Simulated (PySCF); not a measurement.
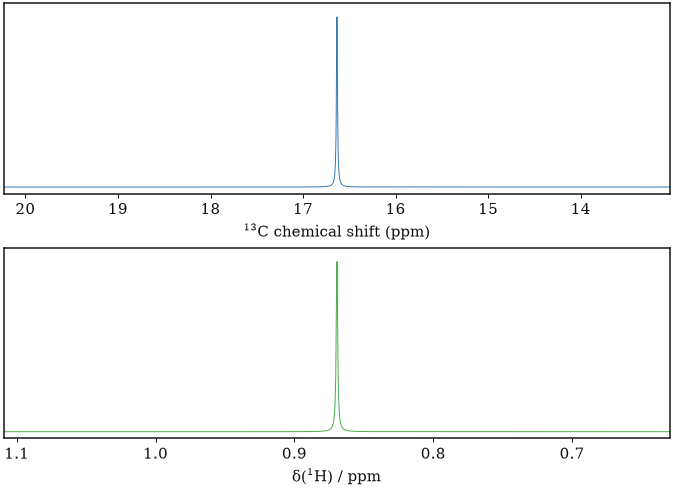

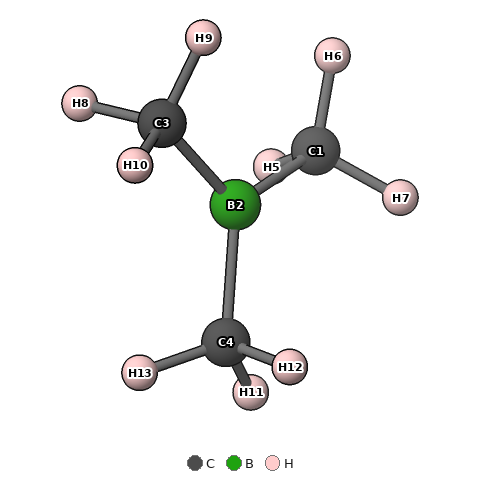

Spectrum and numbered structure of C₃H₉B (trimethylborane), SMILES CB(C)C. GIAO shifts, PBE0/pcSseg-1 (IEF-PCM chloroform) in PySCF 2.14.0, at a PBE0-D3(BJ)/def2-SVP geometry (no frequency check), against TMS for ¹³C and TMS for ¹H computed at the same level. fully decoupled, line heights follow the number of nuclei, widths are arbitrary (no quadrupolar broadening); values of one conformer, averaged over nuclei that symmetry or rotation about single bonds exchange, these motions taken as fast.

Where does the ¹³C line lie?

At 16.6 ppm (C1, C3 and C4).

Where does the ¹H line lie?

At 0.87 ppm (H5, H6, H7, H8, H9, H10, H11, H12 and H13).

Timing: the PBE0/pcSseg-1 NMR shielding run behind this (13 atoms in its input) needed 7.3 s (wall time) on one thread of Arm Neoverse V1, with a peak memory of 0.59 GiB. The host was shared with other jobs, which can slow a run.
